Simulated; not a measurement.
Geometry relaxation of Al3GaSb4 (part 1 of 2)

Al3GaSb4 (P-4m2, 8 atoms in the cell), computed with DFT PBE, scalar-relativistic, plane waves, PAW, no spin polarisation.

The structure was made by a generator, so it may or may not be a known phase. Figures and captions count atoms from 1; the log counts them from 0 in places.

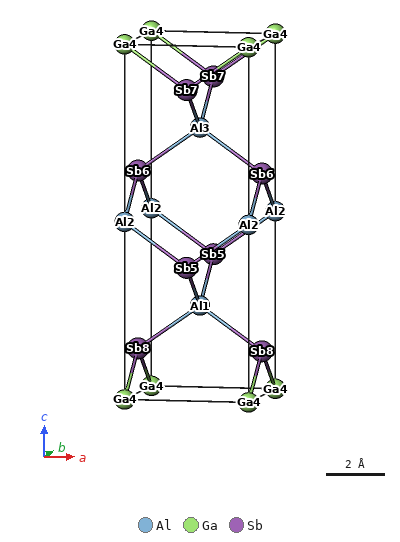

Fig. 1: The starting structure (ball-and-stick view of the cell of the calculation, seen slightly off an axis; atoms are numbered from 1 in the order of the input). An atom can appear more than once, as a periodic image. Near neighbours in the periodic cell (some may lie outside the picture): Al has 4 Sb at 2.69 to 2.70 Å; Ga has 4 Sb at 2.69 Å; Sb has 4 Al at 2.70 Å; Sb has 2 Al at 2.69 Å and 2 Ga at 2.69 Å.

## Summary

| quantity | value |
| --- | --- |
| outcome | converged |
| space group (tolerance 0.01 Å) | P-4m2 (115) |
| electrons treated | 82 |
| free energy | −31334.8168 eV |
| Fermi energy | 6.114 eV |
| gap on the k-point mesh | 0.74 eV |
| pressure | 0.00 GPa |
| final volume | 240.92 Å³ |
| largest force (length of the vector) at the end | under 0.001 eV/Å |
| final cell | a = 4.405 Å, b = 4.405 Å, c = 12.414 Å, α = 90.00°, β = 90.00°, γ = 90.00° |
| hardware | 4 threads of Arm Neoverse V1, 24 GiB of memory available, shared host |
| wall time | 41 s (CPU time 2.7 min) |
| peak memory | 0.79 GiB |

## Input
```yaml
crystal:
  lattice:
    - [4.4053918, 0.0, 0.0]
    - [0.0, 4.4053918, 0.0]
    - [0.0, 0.0, 12.4130484]
  atoms:
    - { symbol: Al, position: [0.5, 0.5, 0.249494] }
    - { symbol: Al, position: [0.0, 0.0, 0.5] }
    - { symbol: Al, position: [0.5, 0.5, 0.750506] }
    - { symbol: Ga, position: [0.0, 0.0, 0.0] }
    - { symbol: Sb, position: [0.5, 0.0, 0.374743] }
    - { symbol: Sb, position: [0.0, 0.5, 0.625257] }
    - { symbol: Sb, position: [0.5, 0.0, 0.875277] }
    - { symbol: Sb, position: [0.0, 0.5, 0.124723] }
basis:
  ecutwfc: 420
kpoints:
  mp_grid: { grid: [6, 6, 4] }
hamiltonian:
  xc: pbe
scf:
  occupations: { method: fixed }
output:
  forces: true
  stress: true
  eigenvalues: true
relax:
  adjacent_minimum: "off"
  f_tol: 0.001
  max_steps: 60
  cell: { stress_tol: 0.01 }
```

Launched with:
```bash
dft run input.yaml --threads 4 --pin off --max-ram 8192MiB --backend cpu --events-out ev --progress --plain --runs-dir out
```

## The program's output
```
Engine: dft, aarch64-unknown-linux-gnu
Pseudopotentials: kind: paw
Pseudopotential: Al, paw, valence charge 3, recommended cutoff 420 eV (normal), Al.paw
Pseudopotential: Ga, paw, valence charge 13, recommended cutoff 420 eV (normal), Ga.paw
Pseudopotential: Sb, paw, valence charge 15, recommended cutoff 420 eV (normal), Sb.paw
Functional definition: PBE
  parameter kappa = 0.804
  parameter beta = 0.06672455060314922
  exchange = pbe_x(kappa = kappa, mu = beta*pi^2/3)
  correlation = pbe_c(beta = beta)
Crystal: 8 atoms, lattice volume = 240.906 Å³
Basis set: ecut = 420 eV, 4761 PW (Γ), exchange–correlation on 60×60×180 points (8 copies of the dense FFT grid, shifted against one another)
Bands: 50, of which v1, the nominal top of the filled ones, is band 41 counted from 1 (40 counted from 0)
Symmetry: 8 space group operations
Space group: P-4m2 (ITA 115), of the structure as read, at distance tolerance 6.2e-5 Å
k-points: 30 of 144 (time reversal used)
Non-local potential: Al, projectors of the file, l = 0: 2, l = 1: 2, l = 2: 1
Non-local potential: Ga, projectors of the file, l = 0: 2, l = 1: 2, l = 2: 3, l = 3: 1
Non-local potential: Sb, projectors of the file, l = 0: 2, l = 1: 2, l = 2: 2, l = 3: 2
PAW form: soft (Blöchl's): semilocal exchange-correlation on the pseudo side does not see the compensation charge
PAW one-centre angular grid: Al, 110 points (default); XC on 64 Gauss nodes
PAW one-centre angular grid: Ga, 590 points (default); XC on 64 Gauss nodes
PAW one-centre angular grid: Sb, 590 points (default); XC on 64 Gauss nodes
Initial density: superposition of atomic densities (neutral atoms: chi_scale 0, normalization atom), corrected by the library's trained network
Initial wavefunctions: pseudopotential atomic-orbital guess
Functional: x = pbe(κ = 0.804, μ = 0.2195149727645171), c = pbe(β = 0.06672455060314922)
SCF iter   1: F=—  HF=-31334.822328 eV  |F-HF|=—  |Δ(HF+E_count)|=         —  Δρ=1.62e-3  dr2=1.59e-2  ethr=1.77e-3  ⟨swp⟩=5.1  Hψ=5041  notcnv=0  defer=160
preconditioner: auto → Resta (q_TF=auto, 2.280 Å⁻¹)  ε∞=3.5  [insulator: Δε(μ)=0.738 eV  Ē_g=9.828 eV  n_scr=56 (ndim 8)  ℏωp=15.5 eV  f_vac=0.035  ε∞_Penn≈3.5]
SCF iter   2: F=—  HF=-31334.816802 eV  |F-HF|=—  |Δ(HF+E_count)|=   5.53e-3  Δρ=9.60e-4  dr2=4.86e-3  ethr=1.94e-5  ⟨swp⟩=2.4  Hψ=2561  notcnv=0  defer=207
SCF iter   3: F=—  HF=-31334.816796 eV  |F-HF|=—  |Δ(HF+E_count)|=   5.49e-6  Δρ=4.81e-4  dr2=9.53e-4  ethr=5.92e-6  ⟨swp⟩=2.2  Hψ=2109  notcnv=0  defer=207
SCF iter   4: F=—  HF=-31334.816646 eV  |F-HF|=—  |Δ(HF+E_count)|=   1.50e-4  Δρ=1.69e-4  dr2=1.19e-4  ethr=1.16e-6  ⟨swp⟩=2.0  Hψ=2097  notcnv=0  defer=206
SCF iter   5: F=—  HF=-31334.816725 eV  |F-HF|=—  |Δ(HF+E_count)|=   7.91e-5  Δρ=9.35e-5  dr2=2.83e-5  ethr=1.45e-7  ⟨swp⟩=2.0  Hψ=2337  notcnv=0  defer=135
SCF iter   6: F=—  HF=-31334.816751 eV  |F-HF|=—  |Δ(HF+E_count)|=   2.61e-5  Δρ=3.67e-5  dr2=3.45e-6  ethr=3.45e-8  ⟨swp⟩=2.0  Hψ=2037  notcnv=0  defer=106
SCF iter   7: F=—  HF=-31334.816754 eV  |F-HF|=—  |Δ(HF+E_count)|=   3.11e-6  Δρ=1.84e-5  dr2=1.60e-6  ethr=4.21e-9  ⟨swp⟩=2.0  Hψ=2637  notcnv=0  defer=106
SCF iter   8: F=-31334.816755 eV  HF=-31334.816755 eV  |F-HF|=8.40e-8  |Δ(HF+E_count)|=   4.91e-7  Δρ=4.85e-6  dr2=7.13e-8  ethr=1.22e-10  ⟨swp⟩=12.5  Hψ=8457  notcnv=0
SCF 1 converged in 8 iterations: F = -31334.816755 eV  dr2 = 7.13e-8
  greatest PAW one-centre occupation: 0.995 electrons in one spin orbital (limit 2), on the Sb atom at site 7 (counted from 0), in its partial waves of l = 2
relax step   1: F+E_penalty+E_count = -31334.81675506 eV  Δ(F+E_penalty+E_count) = +0.000e0 eV  max|allowed force component| = 5.600e-3 eV/Å  Δτ_max = 0.0000 Å  P = +0.003 GPa  Ω = 240.906 Å³  (8 SCF iters, dr2 threshold 1.00e-7 eV, accepted)
Crystal: 8 atoms, lattice volume = 240.926 Å³
Initial density: handed on by an earlier stage of this run
Initial wavefunctions: those handed on with the density
iter 1 solved again at ethr=6.58e-8 eV; its pass at ethr=3.10e-3 eV (dr2=5.39e-5 eV) is discarded
SCF iter   1: F=—  HF=-31334.816689 eV  |F-HF|=—  |Δ(HF+E_count)|=         —  Δρ=2.00e-4  dr2=6.05e-5  ethr=6.58e-8  ⟨swp⟩=2.1  Hψ=4781  notcnv=0  defer=207
preconditioner: auto → Resta (q_TF=auto, 2.280 Å⁻¹)  ε∞=3.5  [insulator: Δε(μ)=0.739 eV  Ē_g=9.829 eV  n_scr=56 (ndim 8)  ℏωp=15.5 eV  f_vac=0.028  ε∞_Penn≈3.5]
SCF iter   2: F=—  HF=-31334.816720 eV  |F-HF|=—  |Δ(HF+E_count)|=   3.10e-5  Δρ=1.13e-4  dr2=2.16e-5  ethr=6.58e-8  ⟨swp⟩=1.0  Hψ=1407  notcnv=0  defer=112
SCF iter   3: F=—  HF=-31334.816716 eV  |F-HF|=—  |Δ(HF+E_count)|=   4.01e-6  Δρ=1.20e-5  dr2=7.74e-7  ethr=2.63e-8  ⟨swp⟩=1.8  Hψ=1510  notcnv=0  defer=93
SCF iter   4: F=—  HF=-31334.816696 eV  |F-HF|=—  |Δ(HF+E_count)|=   2.00e-5  Δρ=5.87e-6  dr2=8.77e-8  ethr=9.44e-10  ⟨swp⟩=2.0  Hψ=2035  notcnv=0  defer=93
SCF iter   5: F=—  HF=-31334.816696 eV  |F-HF|=—  |Δ(HF+E_count)|=   4.36e-8  Δρ=2.19e-6  dr2=1.69e-8  ethr=1.07e-10  ⟨swp⟩=2.0  Hψ=2037  notcnv=0  defer=93
SCF iter   6: F=—  HF=-31334.816696 eV  |F-HF|=—  |Δ(HF+E_count)|=   1.30e-8  Δρ=8.90e-7  dr2=4.45e-9  ethr=2.06e-11  ⟨swp⟩=2.0  Hψ=2037  notcnv=0  defer=93
SCF iter   7: F=-31334.816696 eV  HF=-31334.816696 eV  |F-HF|=5.46e-10  |Δ(HF+E_count)|=   1.86e-9  Δρ=3.37e-7  dr2=3.44e-10  ethr=2.39e-12  ⟨swp⟩=11.4  Hψ=7455  notcnv=0
SCF 2 converged in 7 iterations: F = -31334.816696 eV  dr2 = 3.44e-10
  greatest PAW one-centre occupation: 0.995 electrons in one spin orbital (limit 2), on the Sb atom at site 6 (counted from 0), in its partial waves of l = 2
relax step   2: F+E_penalty+E_count = -31334.81669637 eV  Δ(F+E_penalty+E_count) = +5.869e-5 eV  max|allowed force component| = 1.127e-2 eV/Å  Δτ_max = 0.0050 Å  P = +0.001 GPa  Ω = 240.926 Å³  energy of the carried Pulay correction = -3.919e-6 eV  (7 SCF iters, dr2 threshold 1.96e-9 eV, rejected (line search))
Crystal: 8 atoms, lattice volume = 240.919 Å³
iter 1 solved again at ethr=2.80e-8 eV; its pass at ethr=3.10e-3 eV (dr2=2.30e-5 eV) is discarded
SCF iter   1: F=—  HF=-31334.816758 eV  |F-HF|=—  |Δ(HF+E_count)|=         —  Δρ=1.31e-4  dr2=2.58e-5  ethr=2.80e-8  ⟨swp⟩=2.1  Hψ=4767  notcnv=0  defer=202
preconditioner: auto → Resta (q_TF=auto, 2.280 Å⁻¹)  ε∞=3.5  [insulator: Δε(μ)=0.738 eV  Ē_g=9.829 eV  n_scr=56 (ndim 8)  ℏωp=15.5 eV  f_vac=0.028  ε∞_Penn≈3.5]
SCF iter   2: F=—  HF=-31334.816789 eV  |F-HF|=—  |Δ(HF+E_count)|=   3.16e-5  Δρ=7.42e-5  dr2=9.28e-6  ethr=2.80e-8  ⟨swp⟩=1.0  Hψ=1407  notcnv=0  defer=94
SCF iter   3: F=—  HF=-31334.816793 eV  |F-HF|=—  |Δ(HF+E_count)|=   3.75e-6  Δρ=6.67e-6  dr2=2.25e-7  ethr=1.13e-8  ⟨swp⟩=1.6  Hψ=1464  notcnv=0  defer=93
SCF iter   4: F=—  HF=-31334.816774 eV  |F-HF|=—  |Δ(HF+E_count)|=   1.95e-5  Δρ=3.54e-6  dr2=3.67e-8  ethr=2.75e-10  ⟨swp⟩=2.0  Hψ=2037  notcnv=0  defer=93
SCF iter   5: F=—  HF=-31334.816774 eV  |F-HF|=—  |Δ(HF+E_count)|=   1.43e-8  Δρ=1.41e-6  dr2=5.21e-9  ethr=4.48e-11  ⟨swp⟩=2.0  Hψ=2037  notcnv=0  defer=93
SCF iter   6: F=—  HF=-31334.816774 eV  |F-HF|=—  |Δ(HF+E_count)|=   4.83e-9  Δρ=5.27e-7  dr2=1.62e-9  ethr=6.35e-12  ⟨swp⟩=2.0  Hψ=2037  notcnv=0  defer=93
SCF iter   7: F=—  HF=-31334.816774 eV  |F-HF|=—  |Δ(HF+E_count)|=  4.07e-10  Δρ=2.15e-7  dr2=1.71e-10  ethr=1.98e-12  ⟨swp⟩=2.0  Hψ=2037  notcnv=0  defer=93
SCF iter   8: F=—  HF=-31334.816774 eV  |F-HF|=—  |Δ(HF+E_count)|=  2.62e-10  Δρ=6.25e-8  dr2=1.78e-11  ethr=1.00e-12  ⟨swp⟩=2.0  Hψ=1656  notcnv=0  defer=93
SCF iter   9: F=-31334.816774 eV  HF=-31334.816774 eV  |F-HF|=3.64e-12  |Δ(HF+E_count)|=  2.18e-11  Δρ=1.71e-8  dr2=1.13e-12  ethr=1.00e-12  ⟨swp⟩=12.1  Hψ=8605  notcnv=0
SCF 3 converged in 9 iterations: F = -31334.816774 eV  dr2 = 1.13e-12
relax step   3: F+E_penalty+E_count = -31334.81677372 eV  Δ(F+E_penalty+E_count) = -1.866e-5 eV  max|allowed force component| = 9.762e-5 eV/Å  Δτ_max = 0.0017 Å  P = +0.001 GPa  Ω = 240.919 Å³  energy of the carried Pulay correction = -2.637e-6 eV  (9 SCF iters, accepted)
Initial wavefunctions: pseudopotential atomic-orbital guess (no wavefunctions were taken with the density)
iter 1 solved again at ethr=3.41e-7 eV; its pass at ethr=3.10e-3 eV (dr2=2.80e-4 eV) is discarded
SCF iter   1: F=—  HF=-31334.816760 eV  |F-HF|=—  |Δ(HF+E_count)|=         —  Δρ=1.65e-6  dr2=1.11e-8  ethr=3.41e-7  ⟨swp⟩=3.1  Hψ=8717  notcnv=0  defer=206
eigensolver tolerance schedule: the retry pair's looser diagonalisation over-reported the residual by 25122.09 of it (diagonalisation noise at an unbounded share of the residual, at the tolerance the schedule requests for it); recorded, not acted on — ethr = c·dr2/N_el stays at c = 1.0e-1
preconditioner: auto → Resta (q_TF=auto, 2.280 Å⁻¹)  ε∞=3.5  [insulator: Δε(μ)=0.738 eV  Ē_g=9.838 eV  n_scr=56 (ndim 8)  ℏωp=15.5 eV  f_vac=0.028  ε∞_Penn≈3.5]
SCF iter   2: F=—  HF=-31334.816772 eV  |F-HF|=—  |Δ(HF+E_count)|=   1.28e-5  Δρ=9.25e-7  dr2=5.19e-9  ethr=1.36e-11  ⟨swp⟩=4.6  Hψ=4176  notcnv=0  defer=164
SCF iter   3: F=—  HF=-31334.816772 eV  |F-HF|=—  |Δ(HF+E_count)|=  8.51e-10  Δρ=5.74e-7  dr2=1.61e-9  ethr=6.33e-12  ⟨swp⟩=1.7  Hψ=1508  notcnv=0  defer=164
SCF iter   4: F=—  HF=-31334.816772 eV  |F-HF|=—  |Δ(HF+E_count)|=  2.22e-10  Δρ=3.70e-7  dr2=5.96e-10  ethr=1.96e-12  ⟨swp⟩=1.5  Hψ=1486  notcnv=0  defer=164
SCF iter   5: F=—  HF=-31334.816772 eV  |F-HF|=—  |Δ(HF+E_count)|=  4.73e-11  Δρ=2.50e-7  dr2=2.54e-10  ethr=1.00e-12  ⟨swp⟩=1.0  Hψ=1407  notcnv=0  defer=164
SCF iter   6: F=—  HF=-31334.816772 eV  |F-HF|=—  |Δ(HF+E_count)|=  1.09e-11  Δρ=2.06e-7  dr2=1.73e-10  ethr=1.00e-12  ⟨swp⟩=1.0  Hψ=1407  notcnv=0  defer=164
SCF iter   7: F=—  HF=-31334.816772 eV  |F-HF|=—  |Δ(HF+E_count)|=  7.28e-12  Δρ=1.55e-7  dr2=9.82e-11  ethr=1.00e-12  ⟨swp⟩=1.0  Hψ=1407  notcnv=0  defer=164
SCF iter   8: F=—  HF=-31334.816772 eV  |F-HF|=—  |Δ(HF+E_count)|=    0.00e0  Δρ=5.61e-8  dr2=1.36e-11  ethr=1.00e-12  ⟨swp⟩=1.0  Hψ=1407  notcnv=0  defer=164
SCF iter   9: F=—  HF=-31334.816772 eV  |F-HF|=—  |Δ(HF+E_count)|=  1.82e-11  Δρ=5.78e-8  dr2=1.39e-11  ethr=1.00e-12  ⟨swp⟩=1.0  Hψ=1407  notcnv=0  defer=164
SCF iter  10: F=-31334.816772 eV  HF=-31334.816772 eV  |F-HF|=7.28e-12  |Δ(HF+E_count)|=    0.00e0  Δρ=1.51e-9  dr2=8.00e-15  ethr=1.00e-12  ⟨swp⟩=14.3  Hψ=8691  notcnv=0
SCF 4 converged in 10 iterations: F = -31334.816772 eV  dr2 = 8.00e-15
relax step   4: F+E_penalty+E_count = -31334.81677236 eV  Δ(F+E_penalty+E_count) = +1.352e-6 eV  max|allowed force component| = 9.795e-5 eV/Å  Δτ_max = 0.0000 Å  P = +0.001 GPa  Ω = 240.919 Å³  stress off target by 8.49e-4 GPa  SCF on the basis re-selected at this cell (its energy is not comparable with the rows above)  (10 SCF iters)
```

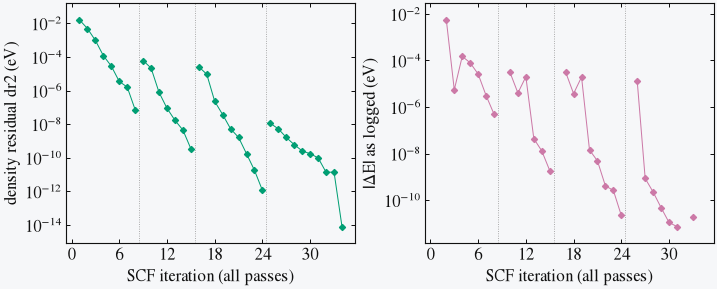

Fig. 2: Convergence of the self-consistent field: density residual dr2 and size of the energy change against the SCF iteration. The dotted lines part the SCF passes of the relaxation: geometry steps, rejected trials and re-solves on a re-selected basis. The passes take 8, 7, 9 and 10 iterations.
